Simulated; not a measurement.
## 2H-WSSe bilayer, AA: dipole of the cell against applied field, fitted and tested on a withheld row

System: 2H-WSSe bilayer, AA, 2 Se, 2 W and 2 S in the cell. Cell as run: a = 3.219, b = 3.219, c = 28.097 Å, angles 90.0, 90.0, 120.0°, 6 atoms. From the study “2H-WSSe bilayer (AA) in a perpendicular field”.

Method: plane-wave DFT, PBE-D3(BJ), built-in PAW; response to a field along the normal, atoms held. The program's warnings: xc potential rough in thin density. Semilocal functionals give gaps that are too small, and excitons are not included. The field series itself is without spin-orbit coupling.

Results; the value marked ? is withheld:

| applied field (V/Å) | dipole of the cell (e·Å) |
| --- | --- |
| -0.05 | -0.0971 |
| 0 | -0.0703 |
| 0.05 | -0.0435 |
| 0.1 | -0.0167 |
| 0.2 | 0.0371 |
| 0.3 | ? |

**Question.** What dipole of the cell should the row at applied field = 0.3 V/Å hold? Fit a suitable law to the other rows.

**Law.** In a weak field the induced dipole is proportional to the field, so the points should lie on a straight line whose intercept is the permanent dipole. In symbols, p = c0 + c1 F, with dipole of the cell in e·Å.

**Fit.** Least squares on 5 rows: the means are 0.06 for F and -0.0381 for the value; the sums about the means are Sxx = 0.037 and Sxy = 0.01986. So c1 = Sxy/Sxx = 0.536757 and c0 = -0.0381 − c1 × 0.06 = -0.070305.

| applied field (V/Å) | computed | fit | computed − fit |
| --- | --- | --- | --- |
| -0.05 | -0.0971 | -0.09714 | 0.00004 |
| 0 | -0.0703 | -0.07031 | 0.00001 |
| 0.05 | -0.0435 | -0.04347 | -0.00003 |
| 0.1 | -0.0167 | -0.01663 | -0.00007 |
| 0.2 | 0.0371 | 0.03705 | 0.00005 |

The slope, 0.537 e Å²/V, is the response of the cell; times 14.40 eV Å it is a polarisability volume α of 7.73 Å³. Over the cell's area of 8.971 Å², 4πα/A = 10.8 Å, which in a slab model is d (1 − 1/ε).

**Prediction.** At applied field = 0.3 V/Å the law predicts 0.09072 e·Å. The computed value is 0.0910 e·Å, 0.00028 above the prediction (0.3 % of it). The row lies beyond the fitted rows, so this is an extrapolation. The miss is 6 times the rms residual of the fit, 0.00005.

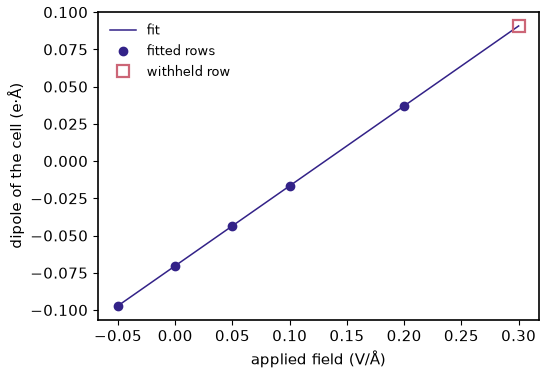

The rows, the fitted law and the withheld row.

Wall times in the study that this comes from, which may hold more runs than are used here (PBE-D3(BJ), WSeS, 6 atoms, k-mesh 18×18×1, cutoff 420 eV), all on 4 threads of Arm Neoverse N1, shared host:

| run | runs | wall time |
| --- | --- | --- |
| SCF, bands and DOS | 2 | 1.9 min each |
| SCF and bands | 4 | 78 to 90 s each |

[Hosts, paths, dates, database ids (printed as entryN), source tags and the programs' standing remarks are cut or masked in the printed files.]

[Maps of the electrostatic potential energy from the program leave out the sawtooth potential of an applied field or a dipole correction, so their vacuum need not be flat; planar profiles and work functions include it.]
